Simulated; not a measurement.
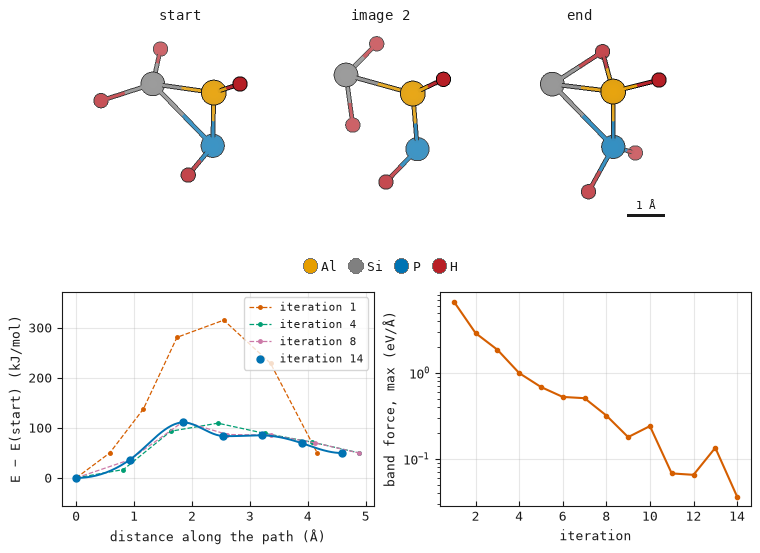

A search for the minimum-energy path of AlSiPH₄ by the nudged elastic band. Images are numbered from 0 (start) to 6 (end). The plot follows the band through its iterations. Style: ball-and-stick. Shown from a free direction.

Method: UKS B3LYP-D4/def2-SVP. Run with 5 movable images; climbing image; force threshold 0.05 eV/Å; iteration limit 60; starting path through a guess of the saddle point.

> Judge this run.

The run is converged, with reservations. The band converged in 14 iterations. The largest component of the band force went from 6.7 to 0.037 eV/Å. The climbing image converged on the top of the path. Its vibrational analysis gives one imaginary mode (735i cm⁻¹), as a transition state must have. The first iteration put the highest image at 315.1 kJ/mol. The highest point, image 2, lies 110.9 kJ/mol above the start and 61.0 kJ/mol above the end; the end is at +49.8 kJ/mol relative to the start.

Wall times: B3LYP-D4/def2-SVP vibrational analysis, 43 s; B3LYP-D4/def2-SVP path search (7 atoms), 2.1 min. They ran on 2 threads of Intel Xeon Platinum 8488C (Sapphire Rapids). This isn't a like-for-like benchmark. The hosts were shared with other jobs. The program was a development build.
